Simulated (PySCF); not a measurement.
```xyz
19

C     2.5380   -0.7839    0.5783
N     1.2807   -0.6877   -0.1344
C     0.5836    0.5744    0.0394
C    -0.8283    0.3723   -0.4962
Si   -1.2662   -1.4240   -0.0058
Si   -2.0301    1.7006    0.0966
F    -1.3741    3.1457   -0.2249
H     2.3403   -0.7136    1.6482
H     2.9938   -1.7509    0.3722
H     3.2495    0.0083    0.3051
H     1.4380   -0.8456   -1.1256
H     1.0981    1.4242   -0.4385
H     0.5467    0.7754    1.1145
H    -0.7896    0.4092   -1.5899
H    -2.7338   -1.5372   -0.0894
H    -0.7130   -2.4036   -0.9388
H    -0.8763   -1.6851    1.3752
H    -2.1882    1.7189    1.5438
H    -3.2790    1.7119   -0.6492
```

Geometry: GFN2-xTB.

Computed with PySCF, PBE0/def2-SVPD, SCF density, gas phase.

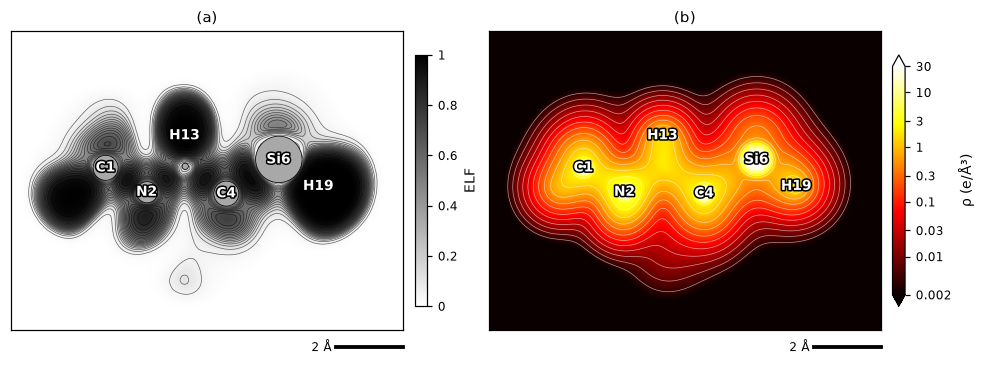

C3H12FNSi2. (a) ELF; (b) electron density on the plane of atoms C4, Si6 and H19. Grey discs cover the atomic cores in the ELF map.

> What does the map show?

Atoms in the plane: C, N, Si and H.
C–N (1.45 Å): ρ is about 1.9 e/Å³ halfway; the ELF peaks at about 0.95 between the atoms, as expected for a covalent bond.
C–Si (1.89 Å): the density is about 0.95 e/Å³ at the midpoint; the ELF peaks at about 0.95 between the atoms, as expected for a shared electron pair.
Si–H (1.45 Å): the density is about 0.82 e/Å³ at the midpoint; the ELF climbs to about 1 towards the hydrogen, as it does in any bond to H.

The TDDFT PBE0/def2-SVPD run behind this (19 atoms in its input) took 1.9 min on one thread of Arm Neoverse N1, with a peak memory of 0.98 GiB. The host was shared with other jobs, which can slow a run.
